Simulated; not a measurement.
As (slab)

```
As
1.0
     3.57134    0.00000    0.00000
    -1.78567    3.09287    0.00000
     0.00000    0.00000   20.29528
As
4
Direct
  0.33333 0.66667 0.29060
  0.66667 0.33333 0.22173
  0.00000 0.16667 0.54085
  0.33333 0.83333 0.47198
```

Theory: DFT PBE+D3(BJ), scalar-relativistic, plane waves, PAW.

In a PAW calculation such maps are meaningful between the atoms, not at the nuclei.

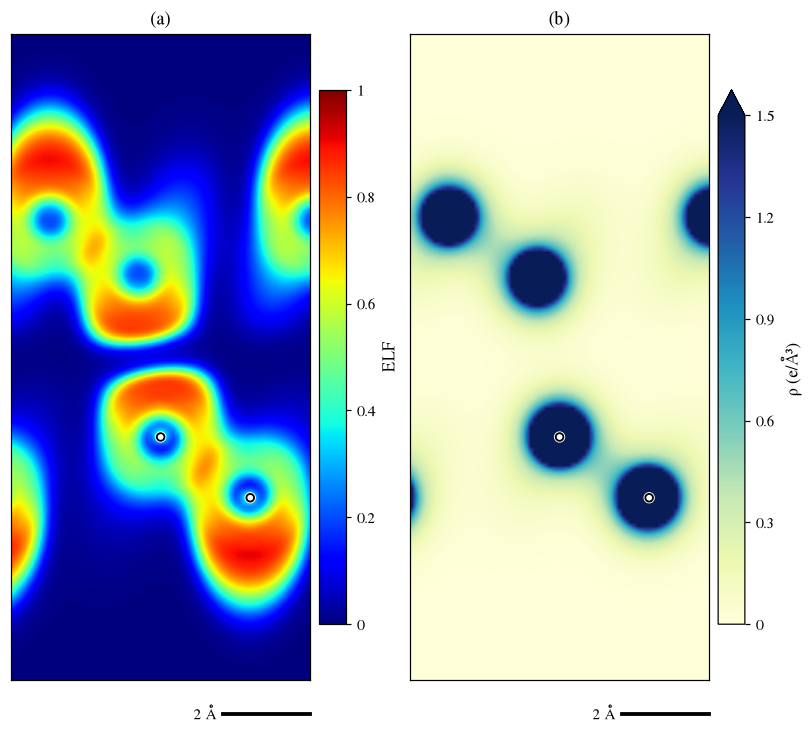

Figure 1. (a) electron localisation function; (b) valence charge density (pseudo) on the (110) plane of the calculation cell, a cut from vacuum to vacuum. Circles mark the nuclei in the plane (As).

### Describe what can be read from this map.

The section cuts through As sites.
Atoms just off the plane (As, 0.3 Å away) can leave unmarked features too.
As–As (2.49 Å): ρ is about 0.53 e/Å³ halfway; the ELF peaks at about 0.75 between the atoms: a covalent bond.
The density dies away to nearly zero in the vacuum.
The ELF also peaks beside As, away from the bonds: lone-pair regions.

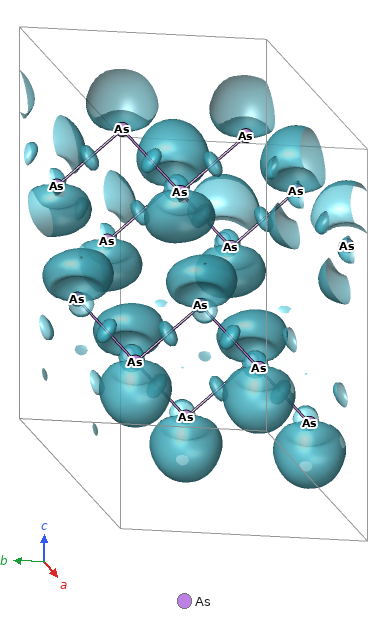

Figure 2. Isosurface of the ELF at 0.7 (cyan), seen at an oblique angle. Core shells and regions of very low density are left out. Sticks mark near contacts.

### Identify the bonds, lone pairs and shells in this picture.

The surface consists of six regions between bonded As–As atoms (shared pairs) and four lobes on As, pointing away from the bonds (lone pairs), counted in one cell of 4 atoms. Counts are for one cell; the picture repeats the cell along the surface.

### Does the calculation make it a metal, or give it a gap?

It is gapped, with a Kohn–Sham gap of 1.2 eV on the k-point mesh, an upper bound to the gap of this method.

Time and hardware: the PBE+D3(BJ) relaxation behind this (4 atoms in its input) needed 2 min (wall time) on one thread of Arm Neoverse V2, with a peak memory of 0.54 GiB. Launch command: `dft run input.yaml --threads 1 --pin off --max-ram 3072MiB --backend cpu --events-out ev --progress --plain --runs-dir out`. The host was shared with other jobs. The program was a development build.
